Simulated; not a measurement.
A series of calculations on CH6BNO

Part 1: Relaxation

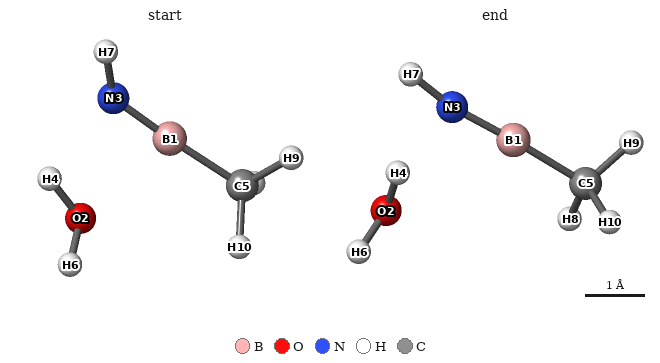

The structure of CH6BNO (started from a transition state, displaced along its imaginary mode) before (left) and after (right) a relaxation, at one scale.

A ball-and-stick model, seen at a tilt.

The calculation used an electronic-structure code, RKS PBE0-D4/def2-TZVP.

Input file:
```yaml
crystal:
  periodic: [false, false, false]
  atoms:
    - {symbol: B, position_ang: [0.313545, 0.292279, -0.570365]}
    - {symbol: O, position_ang: [0.333877, -1.240621, 1.439050]}
    - {symbol: N, position_ang: [1.315046, -0.285304, -1.063648]}
    - {symbol: H, position_ang: [1.084712, -1.471456, 0.873951]}
    - {symbol: C, position_ang: [-0.929125, 1.047405, -0.066254]}
    - {symbol: H, position_ang: [-0.323077, -1.921666, 1.205917]}
    - {symbol: H, position_ang: [1.902335, -0.176075, -1.900709]}
    - {symbol: H, position_ang: [-0.774907, 1.510366, 0.909800]}
    - {symbol: H, position_ang: [-1.104625, 1.832450, -0.813477]}
    - {symbol: H, position_ang: [-1.817680, 0.412720, -0.014364]}
basis:
  gaussian: {orbitals: def2-TZVP}
hamiltonian: {xc: pbe0, dispersion: d4}
relax: {f_tol: 0.005, max_steps: 200}
```

What changed between the two?

The largest move after the best rigid fit is that of H10, 1.00 Å. By element the largest moves are H 1.00 Å, O 0.51 Å, B 0.32 Å, N 0.27 Å, C 0.26 Å. Some distances before and after: N3–H7 1.028 → 0.992 Å, O2–H6 0.975 → 0.959 Å, B1–N3 1.257 → 1.243 Å, B1–C5 1.539 → 1.529 Å. Among the angles between lasting bonds that change: B1–N3–H7 136.5° → 168.2°, B1–C5–H9 104.9° → 111.1°, B1–C5–H8 112.8° → 109.3°. The energy falls by 0.248 eV in 38 accepted moves (48 points after the start). The largest force component goes from 1.5 to 0.0049 eV/Å. The line search rejected the trial steps at points 6, 13, 15, 16, 20, 23, 30, 33 and more of the run, counted from 0. The run took of the order of 5 core-minutes on a shared host.

Limits of the set-up: the start holds two separate molecules, 2.3 Å apart at their closest, whose relative position is a soft coordinate.

Part 2: Relaxation

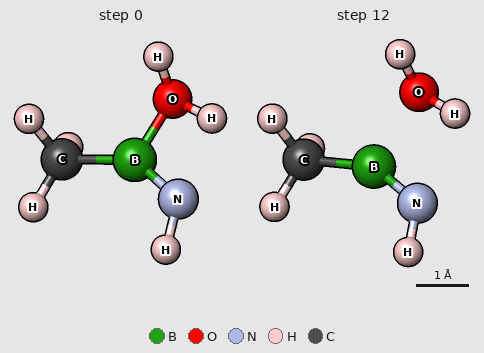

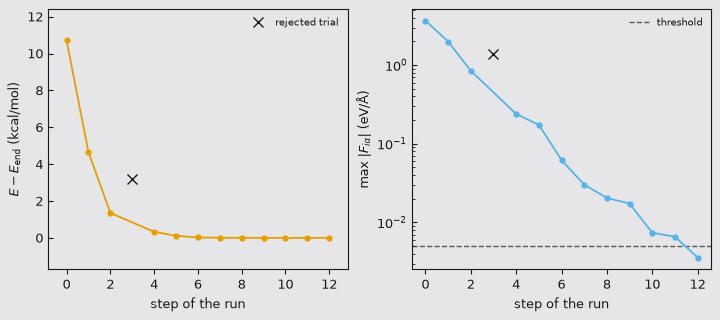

First and last geometry of a relaxation of CH6BNO (started from a transition state, displaced along its imaginary mode), with the history of the run. Style: ball-and-stick. Shown at a tilt.

Computed with an electronic-structure code, RKS PBE0-D4/def2-TZVP. Settings: force threshold 0.005 eV/Å; at most 200 steps.

> Read the history and describe the run.

It converged. The largest move after the best rigid fit is that of the O atom, 0.16 Å. Largest moves by element: O 0.16 Å, B 0.14 Å, N 0.10 Å, H 0.10 Å, C 0.01 Å. Some distances before and after: B–O 1.414 → 1.715 Å, B–H 1.752 → 1.935 Å, B–C 1.602 → 1.561 Å, H–N 1.045 → 1.007 Å. Bond angles that change, for instance: N–B–C 143.6° → 149.9°, B–C–H 115.0° → 110.5°, B–N–H 120.4° → 122.6°. After 11 accepted moves (12 points after the start) the energy has fallen by 10.7 kcal/mol. The largest force component goes from 3.7 to 0.0036 eV/Å. The line search rejected the trial step at point 3 of the run, counted from 0. The run took roughly 90 core-seconds on a shared host.

| step | E − E(0), kcal/mol | largest force component, eV/Å | note |
| --- | --- | --- | --- |
| 0 | 0.00 | 3.6750 |  |
| 1 | -6.06 | 1.9920 |  |
| 2 | -9.36 | 0.8470 |  |
| 3 | -7.50 | 1.3770 | rejected |
| 4 | -10.39 | 0.2387 |  |
| 5 | -10.60 | 0.1739 |  |
| 6 | -10.69 | 0.0621 |  |
| 7 | -10.71 | 0.0302 |  |
| 8 | -10.71 | 0.0205 |  |
| 9 | -10.71 | 0.0173 |  |
| 10 | -10.71 | 0.0074 |  |
| 11 | -10.71 | 0.0066 |  |
| 12 | -10.71 | 0.0036 |  |

Part 3: Reaction

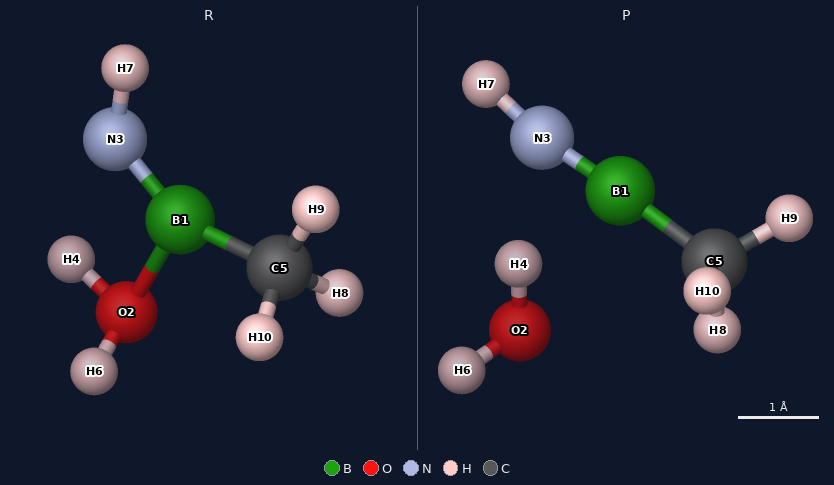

Reactant (R) and product (P) of one elementary step of CH₆BNO. A ball-and-stick model, seen at a tilt.

Stationary points at PBE0-D4/def2-TZVP, single-point energies with CCSD(T)/CBS (def2-TZVPP where no basis is named). The energies are electronic, without zero-point or thermal terms, and both ends are the minima reached downhill from the saddle, with any fragments still in contact. CCSD(T)/CBS stands for a frozen-core estimate: MP2 correlation extrapolated from def2-TZVPP and def2-QZVPP, CCSD(T) minus MP2 from the smaller set.

**What is the transition state like, and how high is the barrier?**

Counted by bonded pieces, R holds CH₆BNO and P holds CH₄BN + H₂O. A bond breaks: B1–O2 (1.72 → 1.97 → 3.16 Å). The saddle has one imaginary mode, 222i cm⁻¹. With CCSD(T)/CBS the barrier is 0.1 kcal/mol from R and 9.6 kcal/mol from P, and P lies 9.5 kcal/mol below R.

The saddle point in the same view, with dashed sticks for the bonds that form or break:

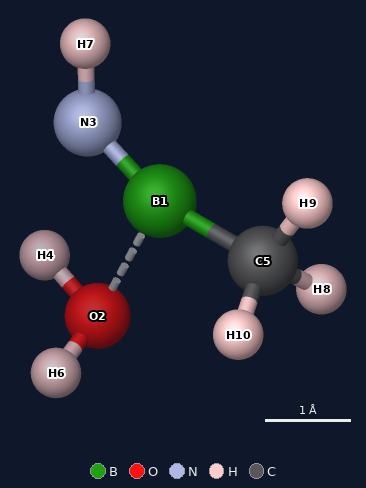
